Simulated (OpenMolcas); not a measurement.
## Run report: Mo⁵⁺ complex, multiconfigurational calculation

Mo⁵⁺ with 6 ligands (OH; tetragonal octahedron, 1.94 Å), neutralised by 6 outer point charges of +0.17 e, whose field is part of the energies. Computed at this level: state-averaged SS-CASPT2, IPEA shift 0.25, imaginary shift 0.1 hartree, closed shells 4s 4p of the metal and the valence shells of the ligands correlated, active space 1 electron in the shell 4d, basis ANO-RCC-VTZP on the metal and ANO-RCC-VDZP on the ligands, DKH2 scalar Hamiltonian, spin-orbit coupling by RASSI with atomic mean-field integrals (OpenMolcas).

## The input
```
&GATEWAY
Coord
13

Mo 0.0 0.0 0.0
O 1.940000 0.000000 0.000000
H 2.349940 0.879119 0.000000
O 0.000000 1.940000 0.000000
H 0.000000 2.349940 0.879119
O -1.940000 0.000000 0.000000
H -2.349940 -0.879119 0.000000
O 0.000000 -1.940000 0.000000
H 0.000000 -2.349940 -0.879119
O 0.000000 0.000000 2.322180
H 0.879119 0.000000 2.732120
O 0.000000 0.000000 -2.322180
H -0.879119 0.000000 -2.732120
Basis=Mo.ANO-RCC-VTZP,H.ANO-RCC-VDZP,O.ANO-RCC-VDZP
Group=XYZ
NoMove
AngMom=0.0 0.0 0.0
AMFI
RICD
XField
3 Angstrom 0
5.340000 0.000000 0.000000 0.166667
0.000000 5.340000 0.000000 0.166667
0.000000 0.000000 5.722180 0.166667
&SEWARD
&RASSCF
FileOrb=start.orb
Symmetry=1
Spin=2
nActEl=1 0 0
Inactive=24 24
Ras2=5 0
CIRoot=5 5 1
SDav=5
CIMx=300
Iter=150 100
PrWF=0.3
OrbListing=Nothing
MaxOrb=0
LevShft=1.0
>>> COPY $Project.JobIph JOB001
&RASSI
NrOfJobIphs=1 5
1 2 3 4 5
IphNames
JOB001
EJob
SpinOrbit
DIPRint=1.0
SOCoupling=1000.0
Subsets=2
Property=9
'ANGMOM' 1 'ANGMOM' 2 'ANGMOM' 3 'MLTPL  1' 1 'MLTPL  1' 2 'MLTPL  1' 3
'AMFI' 1 'AMFI' 2 'AMFI' 3
SOProperty=3
'ANGMOM' 1 'ANGMOM' 2 'ANGMOM' 3
>>> COPY JOB001 $Project.JobIph
&CASPT2
Multistate=5 1 2 3 4 5
NoMult
Frozen=11 9
IPEA=0.25
Imaginary=0.1
MaxIter=60
WThr=0.0 0.3 0.05
PrWF=0.5
NoMix
```

The file start.orb holds starting orbitals from an earlier step. A driver script formed the levels outside the program, from RASSI's spin-orbit matrix and the CASPT2 energies (for multi-state variants, the effective Hamiltonian), averaged over the components of each term or state. The log and the time are those of the CASPT2 step.

Hardware: 1 thread of Arm Neoverse V2, 24 GiB of memory available, shared host.

Command:
```bash
OMP_NUM_THREADS=1 MOLCAS_MEM=2457 MOLCAS_PROJECT=a pymolcas a.inp > a.log  # once for each step of the input, in one work folder
```

## Log (extracts)
```
--- CASPT2 ---
Orbital specifications:
      -----------------------

      Symmetry species                           1   2
                                                ag  au
      Frozen orbitals                           11   9
      Inactive orbitals                         13  15
      Active orbitals                            5   0
      Secondary orbitals                        64  65
      Deleted orbitals                           0   0
      Number of basis functions                 93  89
Type of calculation                        SS-CASPT2
      Fock operator                              state-specific
      IPEA shift                                 0.25
      Real shift                                 0.00
      Imaginary shift                            0.10
      The input orbitals will be transformed to quasi-canonical
Reference energy:       -4499.0192813221
      E2 (Non-variational):      -1.8058177299
      Shift correction:          -0.0021933309
      E2 (Variational):          -1.8080110608
      Total energy:           -4500.8272923829
      Residual norm:              0.0000002862
      Reference weight:           0.64477
      Contributions to the CASPT2 correlation energy
      Active & Virtual Only:          0.0000000021
      One Inactive Excited:          -0.0828272853
      Two Inactive Excited:          -1.7229904467
Reference energy:       -4498.9993174569
      E2 (Non-variational):      -1.7969467654
      Shift correction:          -0.0021586591
      E2 (Variational):          -1.7991054245
      Total energy:           -4500.7984228814
      Residual norm:              0.0000002701
      Reference weight:           0.64684
      Contributions to the CASPT2 correlation energy
      Active & Virtual Only:         -0.0000000113
      One Inactive Excited:          -0.0843435224
      Two Inactive Excited:          -1.7126032317
::    CASPT2 Root  1     Total energy:  -4500.82729238
::    CASPT2 Root  2     Total energy:  -4500.79842288
::    CASPT2 Root  3     Total energy:  -4500.79443217
::    CASPT2 Root  4     Total energy:  -4500.70315447
::    CASPT2 Root  5     Total energy:  -4500.60732017
```

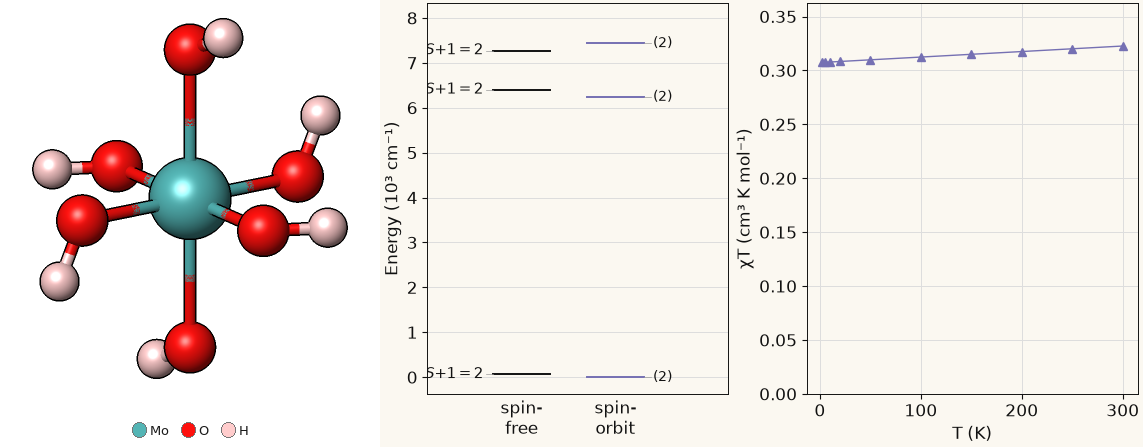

Figure 1. Mo⁵⁺ (4d) with 6 ligands, OH⁻, at 1.94 Å (arrangement: tetragonal octahedron, Ci), axial distortion 1.197, neutralised by outer point charges of +0.17 e, and its levels and susceptibility. Labels give the representation in O, Td, D4 or D3 as the site allows (double group for half-integer spin) where it could be assigned and, in brackets, the degeneracy; spin-free states, where drawn, share the zero of the spin-orbit levels. Powder susceptibility by Van Vleck's formula. The ground level is a Kramers doublet, 100 % from states of spin multiplicity 2. Its principal g values are 1.77, 1.82 and 1.84, isotropic. The next level lies at 6,240 cm⁻¹. χT is 0.307 cm³ K mol⁻¹ at 2 K and 0.323 at 300 K, an effective moment of 1.61 μB.

## Key numbers

| quantity | value |
| --- | --- |
| outcome | converged |
| energy of the lowest spin-free term | −4500.82729 hartree |
| energy of the lowest spin-orbit level | −4500.82757 hartree |
| CASPT2 correlation energy | −1.8080 hartree |
| largest spread among components of a term | 0.0 cm⁻¹ |
| lowest reference weight | 0.643 |
| wall time | 26 s |
| peak memory | 0.4 GiB |

## Notes

Limits: covalent bonds, ligand orbitals missing from the active space; distances are set from ionic radii, not optimised.
